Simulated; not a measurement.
# Au(100) / 3 layers LiH / Au(100): current against voltage, part 2 of 2

How much leaks through the barrier in Au(100) / 3 layers LiH / Au(100)?

unnamed code; plane-wave DFT, PBE+D3(BJ), PAW files; relaxation of a short slab with its lowest layers held; PAW set soft_1 (the session's first sound run).

So far. Step 2 (Relaxing the junction's middle): One spacing between layers goes from 2.90 Å at the start to 1.79 Å. The largest force component on a free atom ends at 0.0051 eV/Å, under the tolerance of 0.03, after 17 steps.

### Step 3. The bias sweep

This step: plane-wave DFT, PBE, PAW files; density and current solved under bias between two reservoirs (Landauer), middle relaxed in a short slab, bulk layers laid on; PAW set soft_1.

System of this step: Au(100) / 3 layers LiH / Au(100). The cell holds 31 atoms: 25 Au, 3 H and 3 Li. Cell: a = 2.884 Å, b = 2.884 Å, c = 68.558 Å, α = 90.0°, β = 90.0°, γ = 90.0°. It derives from LiH and Au. Regions: left lead, 13 atoms (13 Au); barrier, 6 atoms (3 H and 3 Li); right lead, 12 atoms (12 Au). Vacuum lies along c.

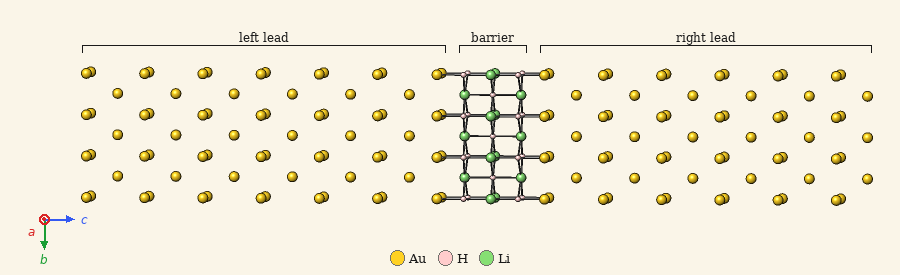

The cell of this step (gold yellow, hydrogen pink, lithium green). 1×3×1 cells are drawn. Some periodic images of atoms are drawn too.

Input file input.yaml:

```yaml
crystal:
  lattice:
    - [2.8837582304, 0.0, 0.0]
    - [0.0, 2.8837582304, 0.0]
    - [0.0, 0.0, 68.5579682818]
  atoms:
    - { symbol: Au, position: [0.0, 0.0, 0.1021033758] }
    - { symbol: Au, position: [0.5, 0.5, 0.1318464538] }
    - { symbol: Au, position: [0.0, 0.0, 0.1615895319] }
    - { symbol: Au, position: [0.5, 0.5, 0.1913326099] }
    - { symbol: Au, position: [0.0, 0.0, 0.2210756879] }
    - { symbol: Au, position: [0.5, 0.5, 0.2508187659] }
    - { symbol: Au, position: [0.0, 0.0, 0.280561844] }
    - { symbol: Au, position: [0.5, 0.5, 0.310304922] }
    - { symbol: Au, position: [0.0, 0.0, 0.340048] }
    - { symbol: Au, position: [0.5, 0.5, 0.3697910781] }
    - { symbol: Au, position: [0.0, 0.0, 0.3995341561] }
    - { symbol: Au, position: [0.5, 0.5, 0.4298661958] }
    - { symbol: Au, position: [0.0, 0.0, 0.4602133251] }
    - { symbol: H, position: [0.0, 0.0, 0.4872828101] }
    - { symbol: Li, position: [0.5, 0.5, 0.4863426619] }
    - { symbol: H, position: [0.5, 0.5, 0.5151521339] }
    - { symbol: Li, position: [0.0, 0.0, 0.5151592923] }
    - { symbol: H, position: [0.0, 0.0, 0.5430301972] }
    - { symbol: Li, position: [0.5, 0.5, 0.5439745558] }
    - { symbol: Au, position: [0.0, 0.0, 0.5700998791] }
    - { symbol: Au, position: [0.5, 0.5, 0.6004658439] }
    - { symbol: Au, position: [0.0, 0.0, 0.6302089219] }
    - { symbol: Au, position: [0.5, 0.5, 0.659952] }
    - { symbol: Au, position: [0.0, 0.0, 0.689695078] }
    - { symbol: Au, position: [0.5, 0.5, 0.719438156] }
    - { symbol: Au, position: [0.0, 0.0, 0.7491812341] }
    - { symbol: Au, position: [0.5, 0.5, 0.7789243121] }
    - { symbol: Au, position: [0.0, 0.0, 0.8086673901] }
    - { symbol: Au, position: [0.5, 0.5, 0.8384104681] }
    - { symbol: Au, position: [0.0, 0.0, 0.8681535462] }
    - { symbol: Au, position: [0.5, 0.5, 0.8978966242] }
kpoints:
  mp_grid: { grid: [7, 7, 1] }
hamiltonian:
  xc: pbe
  pseudopotentials: { kind: paw, paw: { folder: soft_1 } }
scf:
  occupations: { method: fermi_dirac, width: 0.1 }
  max_iter: 80
output:
  current_voltage:
    leads: [[4, 6], [25, 27]]
    bias: [0.25, 0.5, 1.0]
    kmesh: [18, 18]
    de: 0.036
    electrode_ends: [12, 19]
  write_potential: true
  write_density: true
  volumetric_format: npy
  elf: true
```

Started as:

```sh
$ dft run input.yaml --threads 4 --pin off --max-ram 15360MiB --backend cpu --events-out ev --progress --plain --runs-dir out
```

Numbers of over 12 decimals in the logs are rounded to 6 here.

Output:

```text
[...]
Crystal: 31 atoms, lattice volume = 570.132 Å³
Basis set: ecut = 420 eV, 11105 PW (Γ)
Bands: 293, of which v1, the nominal top of the filled ones, is band 244 counted from 1 (243 counted from 0)
Symmetry: 8 space group operations
[...]
k-points: 10 of 49
[...]
SCF iter   1: F=—  HF=-329457.006243 eV  |F-HF|=—  |Δ(HF+E_count)|=         —  Δρ=7.38e-2  dr2=6.68e2  ethr=3.10e-3  ⟨swp⟩=6.6  Hψ=11275  notcnv=0  defer=109
[...]
SCF iter  12: F=-329443.224394 eV  HF=-329443.224394 eV  |F-HF|=8.96e-9  |Δ(HF+E_count)|=  4.66e-10  Δρ=1.13e-6  dr2=1.40e-8  ethr=2.05e-11  ⟨swp⟩=15.4  Hψ=14280  notcnv=0
SCF 1 converged in 12 iterations: F = -329443.224394 eV  dr2 = 1.40e-8
[...]
bias +0 V, iteration  1: dr2 1.13e-1 eV, mean Fermi level 14.7470 eV
bias +0 V, iteration  2: dr2 1.21e-2 eV, mean Fermi level 14.7427 eV
bias +0 V, iteration  3: dr2 4.19e-4 eV, mean Fermi level 14.7459 eV
bias +0 V, iteration  4: dr2 4.42e-5 eV, mean Fermi level 14.7464 eV
bias +0 V, iteration  5: dr2 3.87e-6 eV, mean Fermi level 14.7467 eV
bias +0 V, iteration  6: dr2 4.68e-8 eV, mean Fermi level 14.7467 eV
bias +0.25 V, iteration  1: dr2 9.74e0 eV, mean Fermi level 14.7459 eV
bias +0.25 V, iteration  2: dr2 1.27e0 eV, mean Fermi level 14.7443 eV
bias +0.25 V, iteration  3: dr2 4.03e-3 eV, mean Fermi level 14.7438 eV
bias +0.25 V, iteration  4: dr2 3.10e-5 eV, mean Fermi level 14.7439 eV
bias +0.25 V, iteration  5: dr2 2.48e-6 eV, mean Fermi level 14.7439 eV
bias +0.25 V, iteration  6: dr2 5.91e-7 eV, mean Fermi level 14.7440 eV
bias +0.25 V, iteration  7: dr2 4.15e-8 eV, mean Fermi level 14.7440 eV
bias +0.5 V, iteration  1: dr2 1.33e-4 eV, mean Fermi level 14.7413 eV
bias +0.5 V, iteration  2: dr2 1.28e-5 eV, mean Fermi level 14.7411 eV
bias +0.5 V, iteration  3: dr2 1.46e-6 eV, mean Fermi level 14.7411 eV
bias +0.5 V, iteration  4: dr2 2.13e-7 eV, mean Fermi level 14.7411 eV
bias +0.5 V, iteration  5: dr2 1.13e-8 eV, mean Fermi level 14.7411 eV
bias +1 V, iteration  1: dr2 5.60e-4 eV, mean Fermi level 14.7363 eV
bias +1 V, iteration  2: dr2 5.20e-5 eV, mean Fermi level 14.7358 eV
bias +1 V, iteration  3: dr2 2.26e-6 eV, mean Fermi level 14.7357 eV
bias +1 V, iteration  4: dr2 2.12e-7 eV, mean Fermi level 14.7357 eV
bias +1 V, iteration  5: dr2 8.43e-9 eV, mean Fermi level 14.7357 eV
transmission: 253 of 2475 steps passed
transmission: 495 of 2475 steps passed
[...]
transmission: 2475 of 2475 steps passed
[...]
SCF converged after 12 iterations
Free energy (F): -329443.224394 eV
[...]
Internal energy: -329443.033396 eV  (E = F + TS)
E sigma→0 (E₀):  -329443.128895 eV
Entropy (-TS):   -0.190998 eV (-6.161 meV/atom)
Fermi energy:    14.733746 eV
[...]
--- Band table (eV; the first three rows and the last of 10) ---
  k-point 0: bands = [... 240 lower, 12.9177, 12.9177, 12.9539, 12.9539, 12.9801, 12.9871, 13.0828, 13.0828, ... 45 higher]
  k-point 1: bands = [... 240 lower, 12.8694, 12.8963, 12.9246, 12.9381, 13.0720, 13.0807, 13.1478, 13.4296, ... 45 higher]
  k-point 2: bands = [... 240 lower, 12.8394, 12.9689, 12.9770, 13.0348, 13.4246, 13.7995, 14.3253, 14.6927, ... 45 higher]
  k-point 9: bands = [... 240 lower, 16.5889, 16.8579, 17.0067, 17.0100, 17.1829, 17.3510, 17.3620, 17.6336, ... 45 higher]
--- Current–voltage curve ---
  leads      : [4, 6] from 7.00 to 27.39 and [25, 27] from 41.17 to 61.56 Å, reservoirs outside 19.98 and 48.58
  electrodes : end at 31.55 and 39.08 Å
  density    : 315 bands, filled at a thermal energy of 1.000e-1 eV; current at 300 K
  bias (V)   current (A)   every other point   every other energy   edges, levels   drop (V)   electrons moved   misfit (meV)   iterations
        +0      0.0000e0            0.0000e0             0.0000e0        0.0000e0     +0.000            0.00e0           70.6   6
     +0.25     3.1455e-6           3.1364e-6            3.1459e-6      1.0149e-14     +0.219           2.73e-3           71.1   7
      +0.5     6.2725e-6           6.2575e-6            6.2724e-6      2.6236e-11     +0.440           5.50e-3           72.1   5
        +1     1.2423e-5           1.2364e-5            1.2423e-5      5.4992e-11     +0.881           1.10e-2           73.2   5
  At 0 V the conductance is 1.2615e-5 S, 1.5170e14 S/m².
```

It took 15 min on 4 threads of Arm Neoverse V1, shared host; peak memory 4.5 GiB.

Reading the cycles: dr2 is the Hartree energy of the density residual (eV), the measure of convergence; HF is the Harris–Foulkes estimate of the energy, which meets the free energy F at convergence.

This step gave:

```
free energy                               : -329443.2244 eV
energy at zero smearing                   : -329443.1289 eV
Fermi energy                              : 14.73 eV
conductance at 0 V                        : 1.52e14 S/m²
conductance at 0 V per cell               : 0.1628 G₀
current at 0.25 V                         : 3.15e-6 A
voltage drop at 0.25 V                    : 0.2191 V
current at 0.5 V                          : 6.27e-6 A
voltage drop at 0.5 V                     : 0.4399 V
current at 1 V                            : 1.24e-5 A
voltage drop at 1 V                       : 0.8810 V
cell area                                 : 8.316 Å²
I/V at the lowest positive bias, per cell : 0.1624 G₀
```

Cell area 8.316 Å². The current through one cell, I by bias:

```tsv
bias (V)	current through one cell, I (μA)
0.000	0
0.250	3.15
0.500	6.27
1.000	12.4
```

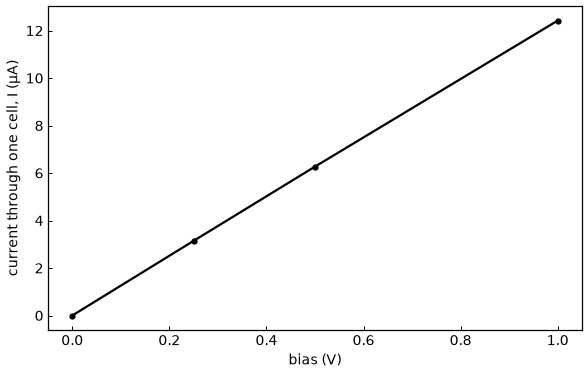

Current through one cell, I against bias.

Curves for up to five of the biases; the window between the two Fermi levels is ±V/2. The transmission per spin, zone mean by energy, zero at the mean Fermi level; read off at these points:

```tsv
energy (eV)	0 V	0.25 V	0.5 V	1 V
-0.7	-	-	-	0.138
-0.6	-	-	-	0.142
-0.5	-	-	0.146	0.145
-0.4	-	-	0.149	0.148
-0.3	-	0.153	0.152	0.151
-0.2	0.156	0.156	0.156	0.154
-0.1	0.159	0.159	0.158	0.157
0.0	0.163	0.161	0.162	0.161
0.1	0.166	0.166	0.165	0.163
0.2	0.169	0.169	0.168	0.167
0.3	-	0.172	0.171	0.170
0.4	-	-	0.175	0.173
0.5	-	-	0.178	0.175
0.6	-	-	-	0.178
0.7	-	-	-	0.181
```

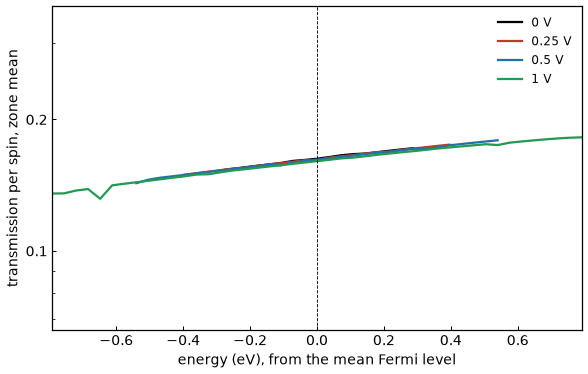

Transmission per spin, zone mean against energy.

Table of open channels of the leads at 0 V, zone mean by energy, zero at the Fermi level:

```tsv
energy (eV)	channels left	channels right
-0.288	0.892	0.892
-0.252	0.892	0.892
-0.216	0.892	0.904
-0.180	0.904	0.904
-0.144	0.917	0.917
-0.108	0.917	0.929
-0.072	0.929	0.929
-0.036	0.929	0.929
0.000	0.941	0.941
0.036	0.966	0.966
0.072	0.966	0.966
0.108	0.966	0.966
0.144	0.966	0.966
0.180	0.978	0.978
0.216	0.991	0.991
0.252	0.978	0.978
0.288	0.966	0.966
```

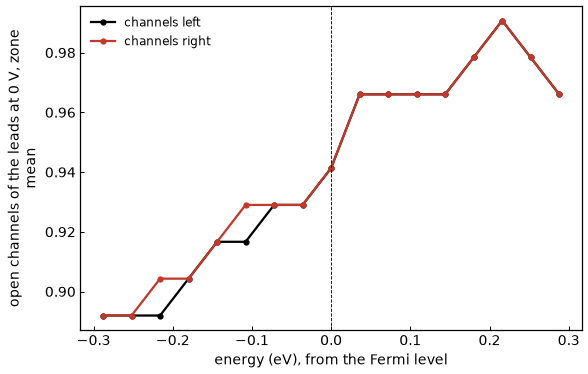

Open channels of the leads at 0 V, zone mean against energy.

Table of Hartree potential energy less that at 0 V, planar mean by z:

```tsv
z (Å)	0.25 V (eV)	0.5 V (eV)	1 V (eV)
5	0.106	0.211	0.423
10	0.117	0.234	0.469
15	0.111	0.221	0.441
20	0.105	0.211	0.421
25	0.107	0.214	0.427
30	0.104	0.208	0.414
35	0.00656	0.0149	0.0405
40	-0.109	-0.219	-0.438
45	-0.113	-0.226	-0.455
50	-0.111	-0.224	-0.450
55	-0.119	-0.238	-0.479
60	-0.124	-0.248	-0.497
65	-0.0849	-0.168	-0.335
```

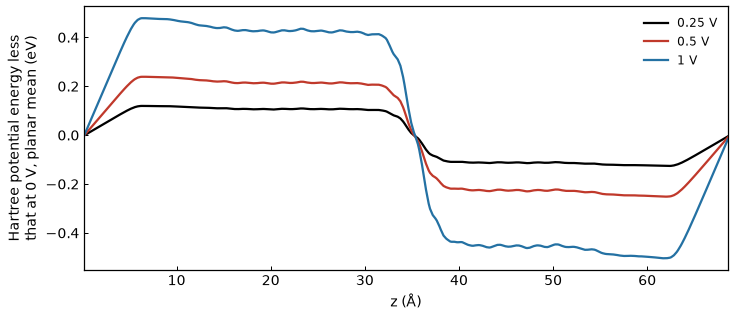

Hartree potential energy less that at 0 V, planar mean, plotted against z.

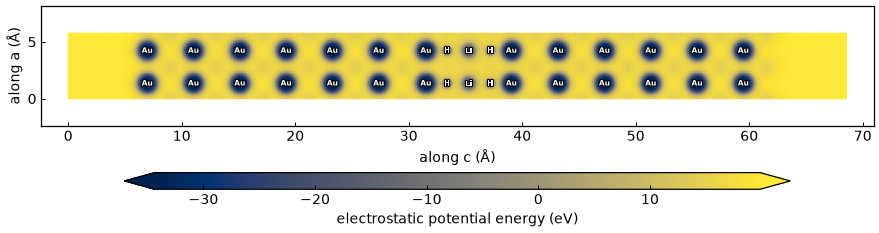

Electrostatic potential energy in the ca plane at fractional y = 0.000, with atoms of Au and H and Li within 0.2 Å of it. With pseudopotentials it is smooth inside the atoms' cores, unlike the true potential. The map starts off the cell's origin, so that atoms lie inside it.

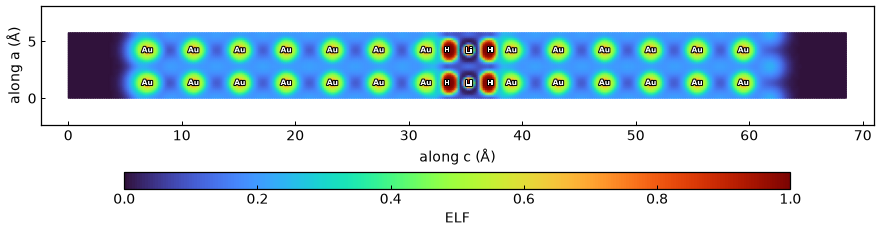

ELF in the ca plane at fractional y = 0.000, with atoms of Au and H and Li within 0.2 Å of it. It is the smooth field of the valence electrons, not physical close to the nuclei. The map starts off the cell's origin, so that atoms lie inside it.

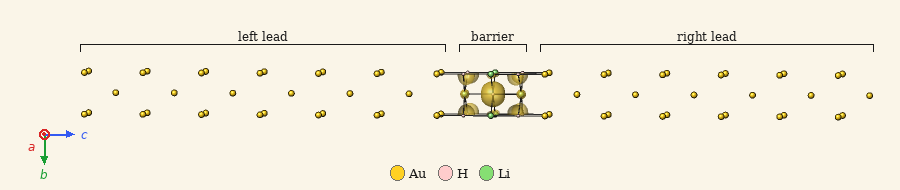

Surface of ELF = 0.85.

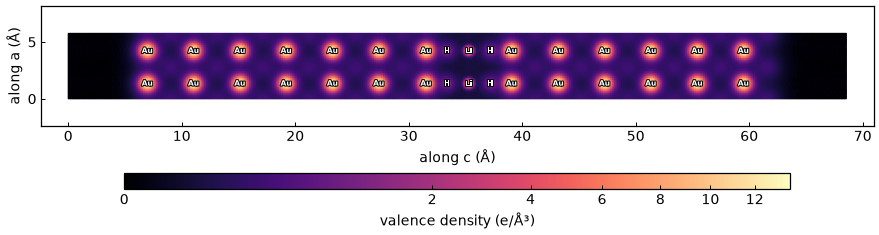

Valence density in the ca plane at fractional y = 0.000, with atoms of Au and H and Li within 0.2 Å of it. It is the smooth field of the valence electrons, not physical close to the nuclei. The map starts off the cell's origin, so that atoms lie inside it. The colour scale is stretched toward low values.

The biased cycles converged, and the potential of a lead differs from one period to the next by at most 73 meV, more than the few hundredths of an eV wanted.

By hand: at 1 V the transmission averages 0.160 per spin between −V/2 and V/2, so I ≈ G0 T V = 7.748×10⁻⁵ S × 0.160 × 1 V = 1.2e-5 A, against 1.2e-5 A from the program's sum.

### Step 4. Differences of the sweep

This step: plane-wave DFT, PBE, PAW files; density and current solved under bias between two reservoirs (Landauer), differences of the sweep; PAW set soft_1.

The dI/dV by differences by bias:

```tsv
bias (V)	dI/dV by differences (G0 a cell)
0.125	0.162
0.375	0.161
0.750	0.159
```

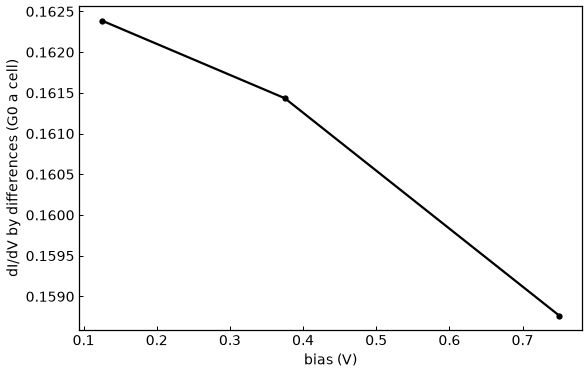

dI/dV by differences against bias.

### Step 5. Results

```json
{
  "conductance at 0 V": "1.5e14 S/m²",
  "current density at 0.25 V": "3.78e13 A/m²",
  "current density at 0.5 V": "7.54e13 A/m²",
  "current density at 1 V": "1.49e14 A/m²",
  "voltage drop at 1 V": "0.881 V"
}
```

**Reading.** The junction passes 1.5e14 A/m² at 1 V and has a conductance of 1.5e14 S/m² at 0 V. With 0.16 G0 per surface cell the junction lies between tunnelling and contact. 88.1 % of the bias falls between the cuts in the two leads at 1 V, the rest at the reservoirs. I/V changes by a factor of 0.99 from 0.25 to 1 V: the curve is close to ohmic. The leads' potential fails to repeat by up to 73 meV, more than the few hundredths of an eV wanted. On every other k-point the current differs by up to 0.48 % (at 1 V), a sign, though no proof, that the mesh serves. So thin a layer is no tunnel barrier yet. Spin-orbit coupling is left out, which matters for Au. The LiH is strained by -0.12 % in plane.

[Logs are printed without paths, hosts, clocks, repeated set-up lines and the standing remarks that a program may print on its own settings, such as how far it seeks lower states.]

[Hosts, paths, dates, database ids (printed as entryN), source tags and the programs' standing remarks are cut or masked in the printed files.]
